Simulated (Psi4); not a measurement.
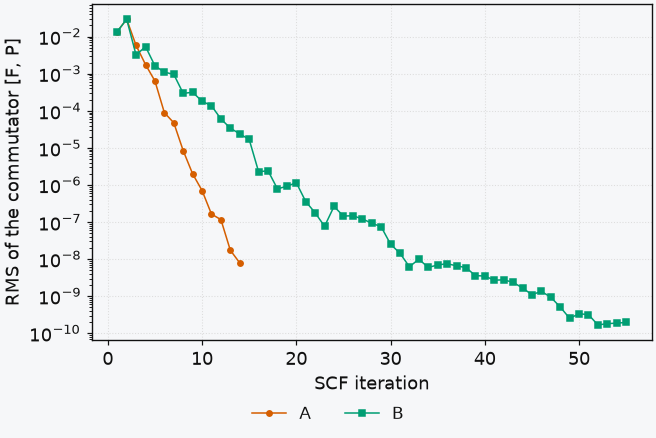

Two SCF runs that differ in one setting.
System: H$_{2}$O$_{2}$Zn (SMILES [OH][Zn][OH]).
Method: Psi4, RHF MP2, aug-cc-pwCVTZ.

A: usual settings
B: damping_percentage set to 40

**Which runs converged, and in how many iterations?**

Run A converged in 14 iterations. Run B converged in 55 iterations. Damping keeps part of the old density at each step, which slows an SCF that didn't need it. Both end at the same energy within 1 meV.

Timing: of two timed runs behind this (inputs of 5 atoms), the shorter took 79 s of wall time and the longer 93 s, on one thread of Intel Xeon at 2.5 GHz (Skylake/Cascade Lake). The hosts were shared with other jobs.
